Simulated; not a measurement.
# Molecular dynamics, with input and output: BNH4ClF (part 1 of 4)

BNH4ClF, computed with RKS PBE0/def2-SVP.

It belongs to a series of runs on one base structure; here: dynamics from the highest image of the converged band.

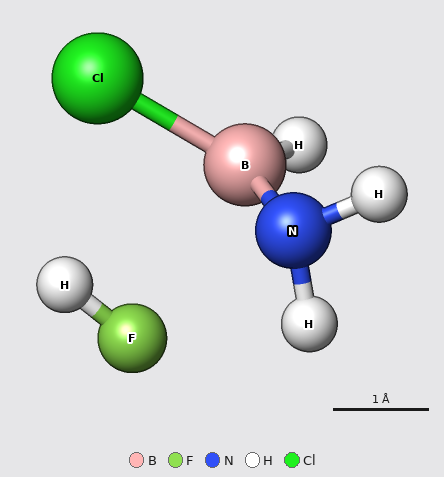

**Figure 1.** The starting structure (ball-and-stick view, seen at a tilt). Bond lengths as drawn: B–Cl 1.81 Å, B–H 1.21 Å, B–N 1.44 Å, F–H 0.93 Å and H–N 1.02 Å.

**The input**
```yaml
crystal:
  periodic: [false, false, false]
  atoms:
    - { symbol: B, position_ang: [0.135637, 0.711397, -0.326556] }
    - { symbol: F, position_ang: [0.111418, -0.39606, 1.692401] }
    - { symbol: "N", position_ang: [1.462134, 0.257974, -0.666852] }
    - { symbol: H, position_ang: [1.617864, -0.685269, -0.311936] }
    - { symbol: H, position_ang: [1.575823, 0.197142, -1.678905] }
    - { symbol: H, position_ang: [-0.91812, 0.268489, -0.716602] }
    - { symbol: Cl, position_ang: [-0.033316, 2.277321, 0.556974] }
    - { symbol: H, position_ang: [0.110161, 0.483305, 2.003076] }
basis:
  gaussian: { orbitals: def2-SVP }
hamiltonian:
  xc: pbe0
md:
  timestep: 0.5
  n_steps: 200
  ensemble: nve
  temperature: 100.0
  initial_velocities: maxwell_boltzmann
  seed: 2938
```

Run as:
```bash
dft run input.yaml --threads 1 --pin off --max-ram 2048MiB --backend cpu --events-out ev --progress --plain --runs-dir out
```

**Output**
```
Engine: dft, aarch64-unknown-linux-gnu
Functional definition: PBE0
  parameter a = 0.25
  parameter kappa = 0.804
  parameter beta = 0.06672455060314922
  exchange = (1 - a)*pbe_x(kappa = kappa, mu = beta*pi^2/3) + a*exact_x
  correlation = pbe_c(beta = beta)
856 factors; integrals over basis functions are off by at most 3.6e-4 eV
mean field evaluation 1: about -17450.0551 eV, gradient 5.2e1 eV
mean field evaluation 2: about -17446.1142 eV, gradient 6.7e1 eV
mean field evaluation 4: about -17455.2029 eV, gradient 1.0e0 eV
mean field evaluation 8: about -17455.2443 eV, gradient 4.7e-2 eV
mean field -17455.24434754 eV, -641.4683981825 hartree, gradient 1.4e-5 eV, S^2 0.000000; 0 other end points of the search recorded, 0 dependent functions left out
the calculation of the forces begins
reference -17455.24436898 eV, -641.4683989704 hartree; 21, 21 occupied and 59, 59 virtual orbitals, 856 factors
md step     0: t =     0.00 fs  T =   100.0 K  F+E_penalty+E_count = -17455.24434754 eV  E_kin = 0.077556 eV  conserved = -17455.16679154 eV  (25 SCF iters)
these checks for a lower state are left out or cut short: starts, cluster_reference, orbital_swaps, neighbouring_geometries, increment
856 factors; integrals over basis functions are off by at most 3.6e-4 eV
mean field evaluation 16: about -17455.2013 eV, gradient 7.2e-1 eV
mean field -17455.24132907 eV, -641.4682872558 hartree, gradient 1.6e-5 eV, S^2 0.000000; 0 other end points of the search recorded, 0 dependent functions left out
the calculation of the forces begins
reference -17455.24135051 eV, -641.4682880438 hartree; 21, 21 occupied and 59, 59 virtual orbitals, 856 factors
md step     1: t =     0.50 fs  T =    96.2 K  F+E_penalty+E_count = -17455.24132907 eV  E_kin = 0.074622 eV  conserved = -17455.16670730 eV  (25 SCF iters)
[... from here on the SCF iterations and repeated set-up lines of each step are left out, up to the last step ...]
md step     2: t =     1.00 fs  T =    86.4 K  F+E_penalty+E_count = -17455.23352932 eV  E_kin = 0.067020 eV  conserved = -17455.16650925 eV  (25 SCF iters)
md step     3: t =     1.50 fs  T =    74.4 K  F+E_penalty+E_count = -17455.22401430 eV  E_kin = 0.057726 eV  conserved = -17455.16628846 eV  (25 SCF iters)
md step     4: t =     2.00 fs  T =    64.6 K  F+E_penalty+E_count = -17455.21622581 eV  E_kin = 0.050089 eV  conserved = -17455.16613707 eV  (24 SCF iters)
md step     5: t =     2.50 fs  T =    59.9 K  F+E_penalty+E_count = -17455.21253435 eV  E_kin = 0.046421 eV  conserved = -17455.16611286 eV  (24 SCF iters)
md step     6: t =     3.00 fs  T =    60.7 K  F+E_penalty+E_count = -17455.21332429 eV  E_kin = 0.047104 eV  conserved = -17455.16622005 eV  (24 SCF iters)
md step     7: t =     3.50 fs  T =    65.1 K  F+E_penalty+E_count = -17455.21692691 eV  E_kin = 0.050518 eV  conserved = -17455.16640909 eV  (24 SCF iters)
md step     8: t =     4.00 fs  T =    69.4 K  F+E_penalty+E_count = -17455.22039969 eV  E_kin = 0.053803 eV  conserved = -17455.16659621 eV  (25 SCF iters)
md step     9: t =     4.50 fs  T =    69.8 K  F+E_penalty+E_count = -17455.22084643 eV  E_kin = 0.054152 eV  conserved = -17455.16669477 eV  (25 SCF iters)
md step    10: t =     5.00 fs  T =    64.6 K  F+E_penalty+E_count = -17455.21677230 eV  E_kin = 0.050121 eV  conserved = -17455.16665128 eV  (24 SCF iters)
md step    11: t =     5.50 fs  T =    54.7 K  F+E_penalty+E_count = -17455.20890179 eV  E_kin = 0.042427 eV  conserved = -17455.16647496 eV  (25 SCF iters)
md step    12: t =     6.00 fs  T =    43.5 K  F+E_penalty+E_count = -17455.20000851 eV  E_kin = 0.033765 eV  conserved = -17455.16624380 eV  (24 SCF iters)
md step    13: t =     6.50 fs  T =    35.6 K  F+E_penalty+E_count = -17455.19368597 eV  E_kin = 0.027612 eV  conserved = -17455.16607357 eV  (24 SCF iters)
md step    14: t =     7.00 fs  T =    34.2 K  F+E_penalty+E_count = -17455.19256490 eV  E_kin = 0.026510 eV  conserved = -17455.16605517 eV  (24 SCF iters)
md step    15: t =     7.50 fs  T =    39.6 K  F+E_penalty+E_count = -17455.19692881 eV  E_kin = 0.030730 eV  conserved = -17455.16619897 eV  (24 SCF iters)
md step    16: t =     8.00 fs  T =    49.2 K  F+E_penalty+E_count = -17455.20455629 eV  E_kin = 0.038128 eV  conserved = -17455.16642860 eV  (24 SCF iters)
md step    17: t =     8.50 fs  T =    58.4 K  F+E_penalty+E_count = -17455.21188552 eV  E_kin = 0.045257 eV  conserved = -17455.16662830 eV  (24 SCF iters)
md step    18: t =     9.00 fs  T =    63.3 K  F+E_penalty+E_count = -17455.21578918 eV  E_kin = 0.049081 eV  conserved = -17455.16670841 eV  (25 SCF iters)
md step    19: t =     9.50 fs  T =    62.3 K  F+E_penalty+E_count = -17455.21497374 eV  E_kin = 0.048329 eV  conserved = -17455.16664474 eV  (25 SCF iters)
md step    20: t =    10.00 fs  T =    56.6 K  F+E_penalty+E_count = -17455.21038168 eV  E_kin = 0.043903 eV  conserved = -17455.16647862 eV  (26 SCF iters)
md step    21: t =    10.50 fs  T =    49.4 K  F+E_penalty+E_count = -17455.20456759 eV  E_kin = 0.038277 eV  conserved = -17455.16629045 eV  (24 SCF iters)
md step    22: t =    11.00 fs  T =    44.2 K  F+E_penalty+E_count = -17455.20044796 eV  E_kin = 0.034284 eV  conserved = -17455.16616409 eV  (24 SCF iters)
md step    23: t =    11.50 fs  T =    43.6 K  F+E_penalty+E_count = -17455.19998608 eV  E_kin = 0.033832 eV  conserved = -17455.16615409 eV  (24 SCF iters)
md step    24: t =    12.00 fs  T =    47.8 K  F+E_penalty+E_count = -17455.20333621 eV  E_kin = 0.037072 eV  conserved = -17455.16626433 eV  (25 SCF iters)
md step    25: t =    12.50 fs  T =    54.6 K  F+E_penalty+E_count = -17455.20878424 eV  E_kin = 0.042338 eV  conserved = -17455.16644603 eV  (24 SCF iters)
md step    26: t =    13.00 fs  T =    60.5 K  F+E_penalty+E_count = -17455.21351293 eV  E_kin = 0.046895 eV  conserved = -17455.16661746 eV  (24 SCF iters)
md step    27: t =    13.50 fs  T =    62.1 K  F+E_penalty+E_count = -17455.21487940 eV  E_kin = 0.048181 eV  conserved = -17455.16669859 eV  (25 SCF iters)
md step    28: t =    14.00 fs  T =    58.0 K  F+E_penalty+E_count = -17455.21165924 eV  E_kin = 0.045012 eV  conserved = -17455.16664717 eV  (25 SCF iters)
md step    29: t =    14.50 fs  T =    49.3 K  F+E_penalty+E_count = -17455.20469272 eV  E_kin = 0.038212 eV  conserved = -17455.16648115 eV  (24 SCF iters)
md step    30: t =    15.00 fs  T =    39.1 K  F+E_penalty+E_count = -17455.19659029 eV  E_kin = 0.030315 eV  conserved = -17455.16627491 eV  (24 SCF iters)
md step    31: t =    15.50 fs  T =    31.5 K  F+E_penalty+E_count = -17455.19056630 eV  E_kin = 0.024439 eV  conserved = -17455.16612691 eV  (25 SCF iters)
md step    32: t =    16.00 fs  T =    29.4 K  F+E_penalty+E_count = -17455.18891677 eV  E_kin = 0.022807 eV  conserved = -17455.16610930 eV  (25 SCF iters)
md step    33: t =    16.50 fs  T =    33.1 K  F+E_penalty+E_count = -17455.19191288 eV  E_kin = 0.025685 eV  conserved = -17455.16622767 eV  (24 SCF iters)
md step    34: t =    17.00 fs  T =    40.4 K  F+E_penalty+E_count = -17455.19771984 eV  E_kin = 0.031303 eV  conserved = -17455.16641680 eV  (23 SCF iters)
md step    35: t =    17.50 fs  T =    47.5 K  F+E_penalty+E_count = -17455.20339478 eV  E_kin = 0.036816 eV  conserved = -17455.16657876 eV  (23 SCF iters)
md step    36: t =    18.00 fs  T =    51.3 K  F+E_penalty+E_count = -17455.20639172 eV  E_kin = 0.039755 eV  conserved = -17455.16663661 eV  (24 SCF iters)
md step    37: t =    18.50 fs  T =    50.5 K  F+E_penalty+E_count = -17455.20575886 eV  E_kin = 0.039189 eV  conserved = -17455.16656987 eV  (24 SCF iters)
md step    38: t =    19.00 fs  T =    46.5 K  F+E_penalty+E_count = -17455.20247402 eV  E_kin = 0.036057 eV  conserved = -17455.16641735 eV  (24 SCF iters)
md step    39: t =    19.50 fs  T =    42.0 K  F+E_penalty+E_count = -17455.19886101 eV  E_kin = 0.032608 eV  conserved = -17455.16625322 eV  (24 SCF iters)
md step    40: t =    20.00 fs  T =    40.3 K  F+E_penalty+E_count = -17455.19744111 eV  E_kin = 0.031288 eV  conserved = -17455.16615331 eV  (24 SCF iters)
md step    41: t =    20.50 fs  T =    43.3 K  F+E_penalty+E_count = -17455.19975367 eV  E_kin = 0.033591 eV  conserved = -17455.16616265 eV  (24 SCF iters)
md step    42: t =    21.00 fs  T =    50.8 K  F+E_penalty+E_count = -17455.20565637 eV  E_kin = 0.039380 eV  conserved = -17455.16627589 eV  (27 SCF iters)
md step    43: t =    21.50 fs  T =    60.6 K  F+E_penalty+E_count = -17455.21340535 eV  E_kin = 0.046965 eV  conserved = -17455.16644080 eV  (24 SCF iters)
md step    44: t =    22.00 fs  T =    69.5 K  F+E_penalty+E_count = -17455.22046547 eV  E_kin = 0.053883 eV  conserved = -17455.16658290 eV  (25 SCF iters)
md step    45: t =    22.50 fs  T =    74.8 K  F+E_penalty+E_count = -17455.22466224 eV  E_kin = 0.058021 eV  conserved = -17455.16664082 eV  (25 SCF iters)
md step    46: t =    23.00 fs  T =    75.5 K  F+E_penalty+E_count = -17455.22513199 eV  E_kin = 0.058538 eV  conserved = -17455.16659356 eV  (25 SCF iters)
md step    47: t =    23.50 fs  T =    72.4 K  F+E_penalty+E_count = -17455.22265042 eV  E_kin = 0.056184 eV  conserved = -17455.16646626 eV  (25 SCF iters)
md step    48: t =    24.00 fs  T =    68.2 K  F+E_penalty+E_count = -17455.21923694 eV  E_kin = 0.052920 eV  conserved = -17455.16631695 eV  (25 SCF iters)
md step    49: t =    24.50 fs  T =    65.8 K  F+E_penalty+E_count = -17455.21724312 eV  E_kin = 0.051031 eV  conserved = -17455.16621176 eV  (25 SCF iters)
md step    50: t =    25.00 fs  T =    67.2 K  F+E_penalty+E_count = -17455.21831673 eV  E_kin = 0.052119 eV  conserved = -17455.16619786 eV  (25 SCF iters)
md step    51: t =    25.50 fs  T =    72.7 K  F+E_penalty+E_count = -17455.22267089 eV  E_kin = 0.056389 eV  conserved = -17455.16628158 eV  (25 SCF iters)
md step    52: t =    26.00 fs  T =    80.7 K  F+E_penalty+E_count = -17455.22899761 eV  E_kin = 0.062576 eV  conserved = -17455.16642193 eV  (25 SCF iters)
md step    53: t =    26.50 fs  T =    88.4 K  F+E_penalty+E_count = -17455.23510698 eV  E_kin = 0.068557 eV  conserved = -17455.16655003 eV  (25 SCF iters)
md step    54: t =    27.00 fs  T =    93.3 K  F+E_penalty+E_count = -17455.23899098 eV  E_kin = 0.072386 eV  conserved = -17455.16660496 eV  (25 SCF iters)
md step    55: t =    27.50 fs  T =    94.4 K  F+E_penalty+E_count = -17455.23976712 eV  E_kin = 0.073203 eV  conserved = -17455.16656373 eV  (25 SCF iters)
md step    56: t =    28.00 fs  T =    92.3 K  F+E_penalty+E_count = -17455.23804362 eV  E_kin = 0.071595 eV  conserved = -17455.16644886 eV  (25 SCF iters)
md step    57: t =    28.50 fs  T =    89.3 K  F+E_penalty+E_count = -17455.23557957 eV  E_kin = 0.069265 eV  conserved = -17455.16631451 eV  (24 SCF iters)
md step    58: t =    29.00 fs  T =    88.0 K  F+E_penalty+E_count = -17455.23444900 eV  E_kin = 0.068228 eV  conserved = -17455.16622060 eV  (25 SCF iters)
md step    59: t =    29.50 fs  T =    90.1 K  F+E_penalty+E_count = -17455.23611197 eV  E_kin = 0.069906 eV  conserved = -17455.16620581 eV  (24 SCF iters)
md step    60: t =    30.00 fs  T =    96.1 K  F+E_penalty+E_count = -17455.24081476 eV  E_kin = 0.074544 eV  conserved = -17455.16627028 eV  (24 SCF iters)
md step    61: t =    30.50 fs  T =   104.7 K  F+E_penalty+E_count = -17455.24758163 eV  E_kin = 0.081203 eV  conserved = -17455.16637814 eV  (25 SCF iters)
md step    62: t =    31.00 fs  T =   113.8 K  F+E_penalty+E_count = -17455.25475833 eV  E_kin = 0.088279 eV  conserved = -17455.16647935 eV  (25 SCF iters)
md step    63: t =    31.50 fs  T =   121.5 K  F+E_penalty+E_count = -17455.26077923 eV  E_kin = 0.094243 eV  conserved = -17455.16653585 eV  (25 SCF iters)
md step    64: t =    32.00 fs  T =   126.7 K  F+E_penalty+E_count = -17455.26476505 eV  E_kin = 0.098231 eV  conserved = -17455.16653359 eV  (26 SCF iters)
md step    65: t =    32.50 fs  T =   129.3 K  F+E_penalty+E_count = -17455.26675728 eV  E_kin = 0.100279 eV  conserved = -17455.16647791 eV  (25 SCF iters)
md step    66: t =    33.00 fs  T =   130.6 K  F+E_penalty+E_count = -17455.26764154 eV  E_kin = 0.101256 eV  conserved = -17455.16638577 eV  (25 SCF iters)
md step    67: t =    33.50 fs  T =   132.3 K  F+E_penalty+E_count = -17455.26886574 eV  E_kin = 0.102579 eV  conserved = -17455.16628655 eV  (24 SCF iters)
md step    68: t =    34.00 fs  T =   136.3 K  F+E_penalty+E_count = -17455.27196220 eV  E_kin = 0.105741 eV  conserved = -17455.16622152 eV  (31 SCF iters)
md step    69: t =    34.50 fs  T =   144.0 K  F+E_penalty+E_count = -17455.27791610 eV  E_kin = 0.111691 eV  conserved = -17455.16622549 eV  (32 SCF iters)
md step    70: t =    35.00 fs  T =   155.2 K  F+E_penalty+E_count = -17455.28665523 eV  E_kin = 0.120355 eV  conserved = -17455.16630035 eV  (31 SCF iters)
md step    71: t =    35.50 fs  T =   168.4 K  F+E_penalty+E_count = -17455.29703729 eV  E_kin = 0.130630 eV  conserved = -17455.16640721 eV  (32 SCF iters)
md step    72: t =    36.00 fs  T =   181.7 K  F+E_penalty+E_count = -17455.30744014 eV  E_kin = 0.140951 eV  conserved = -17455.16648869 eV  (31 SCF iters)
md step    73: t =    36.50 fs  T =   193.6 K  F+E_penalty+E_count = -17455.31662638 eV  E_kin = 0.150123 eV  conserved = -17455.16650365 eV  (31 SCF iters)
md step    74: t =    37.00 fs  T =   203.6 K  F+E_penalty+E_count = -17455.32437119 eV  E_kin = 0.157923 eV  conserved = -17455.16644805 eV  (32 SCF iters)
md step    75: t =    37.50 fs  T =   213.0 K  F+E_penalty+E_count = -17455.33153293 eV  E_kin = 0.165180 eV  conserved = -17455.16635266 eV  (32 SCF iters)
md step    76: t =    38.00 fs  T =   223.5 K  F+E_penalty+E_count = -17455.33959341 eV  E_kin = 0.173330 eV  conserved = -17455.16626358 eV  (32 SCF iters)
md step    77: t =    38.50 fs  T =   236.9 K  F+E_penalty+E_count = -17455.34996048 eV  E_kin = 0.183743 eV  conserved = -17455.16621767 eV  (31 SCF iters)
md step    78: t =    39.00 fs  T =   254.2 K  F+E_penalty+E_count = -17455.36339954 eV  E_kin = 0.197172 eV  conserved = -17455.16622743 eV  (30 SCF iters)
md step    79: t =    39.50 fs  T =   275.3 K  F+E_penalty+E_count = -17455.37982797 eV  E_kin = 0.213546 eV  conserved = -17455.16628190 eV  (31 SCF iters)
md step    80: t =    40.00 fs  T =   299.3 K  F+E_penalty+E_count = -17455.39846185 eV  E_kin = 0.232102 eV  conserved = -17455.16636017 eV  (30 SCF iters)
md step    81: t =    40.50 fs  T =   324.5 K  F+E_penalty+E_count = -17455.41812810 eV  E_kin = 0.251687 eV  conserved = -17455.16644068 eV  (31 SCF iters)
md step    82: t =    41.00 fs  T =   349.6 K  F+E_penalty+E_count = -17455.43760414 eV  E_kin = 0.271104 eV  conserved = -17455.16649964 eV  (28 SCF iters)
md step    83: t =    41.50 fs  T =   373.3 K  F+E_penalty+E_count = -17455.45599984 eV  E_kin = 0.289492 eV  conserved = -17455.16650834 eV  (30 SCF iters)
md step    84: t =    42.00 fs  T =   395.5 K  F+E_penalty+E_count = -17455.47319287 eV  E_kin = 0.306745 eV  conserved = -17455.16644770 eV  (30 SCF iters)
md step    85: t =    42.50 fs  T =   417.5 K  F+E_penalty+E_count = -17455.49009677 eV  E_kin = 0.323763 eV  conserved = -17455.16633356 eV  (30 SCF iters)
md step    86: t =    43.00 fs  T =   441.2 K  F+E_penalty+E_count = -17455.50841353 eV  E_kin = 0.342191 eV  conserved = -17455.16622218 eV  (30 SCF iters)
md step    87: t =    43.50 fs  T =   468.8 K  F+E_penalty+E_count = -17455.52980191 eV  E_kin = 0.363621 eV  conserved = -17455.16618099 eV  (30 SCF iters)
md step    88: t =    44.00 fs  T =   501.1 K  F+E_penalty+E_count = -17455.55489647 eV  E_kin = 0.388653 eV  conserved = -17455.16624304 eV  (30 SCF iters)
md step    89: t =    44.50 fs  T =   537.0 K  F+E_penalty+E_count = -17455.58283183 eV  E_kin = 0.416447 eV  conserved = -17455.16638459 eV  (30 SCF iters)
md step    90: t =    45.00 fs  T =   573.8 K  F+E_penalty+E_count = -17455.61159693 eV  E_kin = 0.445054 eV  conserved = -17455.16654266 eV  (30 SCF iters)
md step    91: t =    45.50 fs  T =   609.0 K  F+E_penalty+E_count = -17455.63897186 eV  E_kin = 0.472319 eV  conserved = -17455.16665329 eV  (30 SCF iters)
md step    92: t =    46.00 fs  T =   640.6 K  F+E_penalty+E_count = -17455.66349065 eV  E_kin = 0.496810 eV  conserved = -17455.16668091 eV  (30 SCF iters)
md step    93: t =    46.50 fs  T =   668.4 K  F+E_penalty+E_count = -17455.68498673 eV  E_kin = 0.518361 eV  conserved = -17455.16662605 eV  (31 SCF iters)
md step    94: t =    47.00 fs  T =   693.8 K  F+E_penalty+E_count = -17455.70458697 eV  E_kin = 0.538069 eV  conserved = -17455.16651782 eV  (30 SCF iters)
md step    95: t =    47.50 fs  T =   719.3 K  F+E_penalty+E_count = -17455.72425680 eV  E_kin = 0.557856 eV  conserved = -17455.16640057 eV  (30 SCF iters)
md step    96: t =    48.00 fs  T =   747.5 K  F+E_penalty+E_count = -17455.74609152 eV  E_kin = 0.579770 eV  conserved = -17455.16632178 eV  (30 SCF iters)
md step    97: t =    48.50 fs  T =   780.4 K  F+E_penalty+E_count = -17455.77154836 eV  E_kin = 0.605228 eV  conserved = -17455.16632007 eV  (30 SCF iters)
md step    98: t =    49.00 fs  T =   818.0 K  F+E_penalty+E_count = -17455.80081593 eV  E_kin = 0.634404 eV  conserved = -17455.16641174 eV  (30 SCF iters)
md step    99: t =    49.50 fs  T =   858.7 K  F+E_penalty+E_count = -17455.83254708 eV  E_kin = 0.665970 eV  conserved = -17455.16657680 eV  (30 SCF iters)
md step   100: t =    50.00 fs  T =   899.2 K  F+E_penalty+E_count = -17455.86416356 eV  E_kin = 0.697405 eV  conserved = -17455.16675837 eV  (30 SCF iters)
md step   101: t =    50.50 fs  T =   935.9 K  F+E_penalty+E_count = -17455.89273417 eV  E_kin = 0.725849 eV  conserved = -17455.16688482 eV  (26 SCF iters)
md step   102: t =    51.00 fs  T =   966.0 K  F+E_penalty+E_count = -17455.91608223 eV  E_kin = 0.749174 eV  conserved = -17455.16690807 eV  (30 SCF iters)
md step   103: t =    51.50 fs  T =   988.6 K  F+E_penalty+E_count = -17455.93354953 eV  E_kin = 0.766715 eV  conserved = -17455.16683424 eV  (30 SCF iters)
md step   104: t =    52.00 fs  T =  1004.8 K  F+E_penalty+E_count = -17455.94596698 eV  E_kin = 0.779245 eV  conserved = -17455.16672241 eV  (30 SCF iters)
md step   105: t =    52.50 fs  T =  1016.3 K  F+E_penalty+E_count = -17455.95483438 eV  E_kin = 0.788183 eV  conserved = -17455.16665178 eV  (30 SCF iters)
md step   106: t =    53.00 fs  T =  1024.4 K  F+E_penalty+E_count = -17455.96118312 eV  E_kin = 0.794506 eV  conserved = -17455.16667700 eV  (30 SCF iters)
md step   107: t =    53.50 fs  T =  1028.9 K  F+E_penalty+E_count = -17455.96478685 eV  E_kin = 0.797991 eV  conserved = -17455.16679584 eV  (30 SCF iters)
md step   108: t =    54.00 fs  T =  1027.9 K  F+E_penalty+E_count = -17455.96418265 eV  E_kin = 0.797231 eV  conserved = -17455.16695128 eV  (30 SCF iters)
```

The PBE0/def2-SVP dynamics run behind this (8 atoms in its input) took 9.2 min on one thread of Arm Neoverse V1, with a peak memory of 0.14 GiB. The host was shared, so the time is rough. The program was a development build.
